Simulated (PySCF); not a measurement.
## Electronic structure of C₃H₇FOSi in real space

```xyz
13

F     0.1262    1.6239    0.5260
C    -0.7577    1.0715   -0.3479
C    -1.8025    0.1683    0.2137
C    -0.6383   -0.4093   -0.5446
O     0.3101   -1.1037    0.1697
Si    1.9235   -0.6896    0.3707
H    -0.9729    1.7360   -1.1907
H    -1.7587    0.0223    1.2963
H    -2.8025    0.1624   -0.2273
H    -0.8246   -0.8033   -1.5522
H     2.1648   -0.0357    1.6876
H     2.3763    0.2002   -0.7409
H     2.6814   -1.9724    0.3282
```

Geometry: PBE0-D3(BJ)/def2-SVP.

All numbers below come from PBE0/pcSseg-1, SCF density, gas phase, non-relativistic in PySCF.

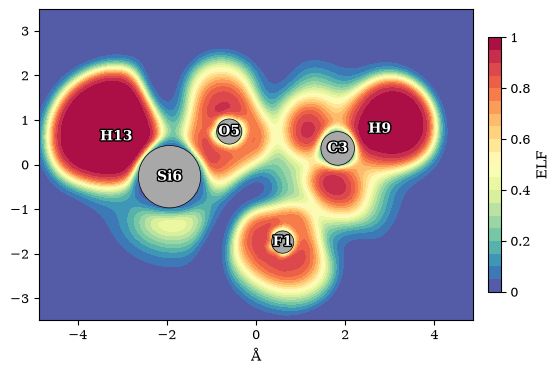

Figure 1. ELF on the plane of atoms O5, Si6 and H13. Grey discs cover the atomic cores.

Question: What does the map show?

Answer:
- The section cuts through F, C, O, Si and H sites.
- Si–O (1.68 Å): the ELF peaks at about 0.85 between the atoms; a shared but strongly polarised pair.
- C–H (1.09 Å): the ELF climbs to about 1 towards the hydrogen, as it does in any bond to H: an ordinary covalent bond to hydrogen.
- Si–H (1.49 Å): the ELF climbs to about 1 towards the hydrogen.
- The ELF also peaks beside F1 and O5, away from the bonds: lone-pair regions.

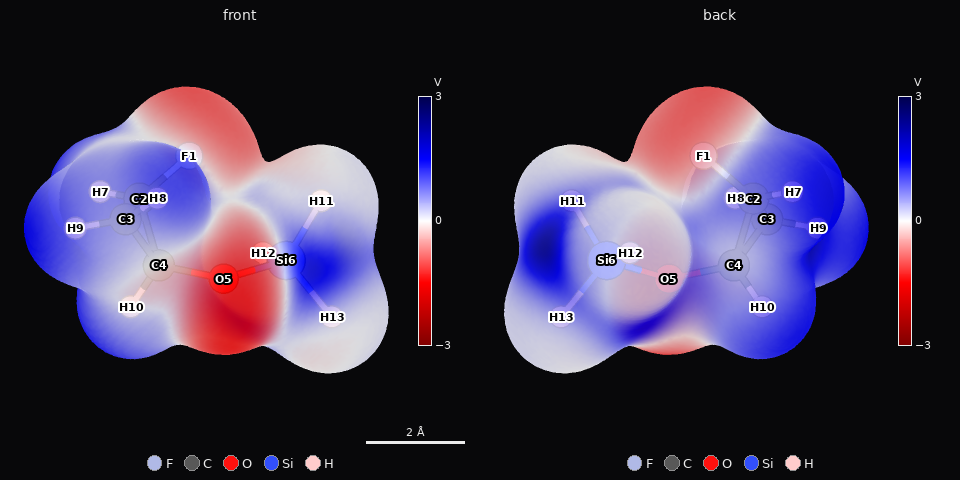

Figure 2. The electrostatic potential painted on the density surface at 0.004 e/bohr³, seen from the front and from behind; red is negative and blue positive.

Question: Which sites attract a positive test charge, and which a negative one?

Answer: A positive charge is drawn to the negative regions and a negative charge to the positive ones. The most negative region (about −1.5 V) lies over O5, the most positive (about +2.1 V) over Si6. O5 is a likely acceptor of a hydrogen bond.

Cost: the PBE0/pcSseg-1 NMR shielding run behind this (13 atoms in its input) took 16 s of wall time on one thread of Arm Neoverse V2, with a peak memory of 0.76 GiB. The host was shared, so the time is rough.
